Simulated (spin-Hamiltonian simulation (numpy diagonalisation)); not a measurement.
# Zero-field µSR signal of a muon near ¹H

Without an applied field, a muon's spin precesses in the fields of nearby nuclear moments. The curve is computed for a muon at rest with one ¹H nucleus 1.13 Å away, averaged over a powder.

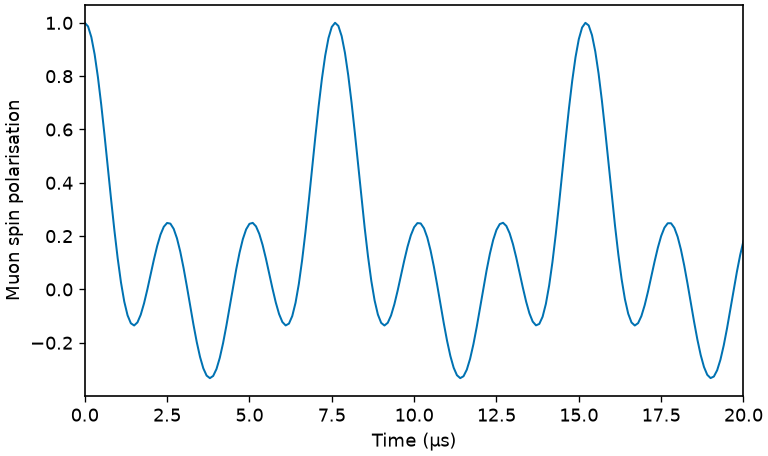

The polarisation first falls to −0.14 at 1.5 µs. Three frequencies in the ratio 1 : 2 : 3 make up the signal, 0.131, 0.263 and 0.394 MHz. The middle one is the dipolar frequency (μ₀/4π) h γ_μ γ_n / r³ with both γ in Hz/T, so the distance follows from it: 1.13 Å. For this arrangement of nuclei a share of 0.17 doesn't oscillate.
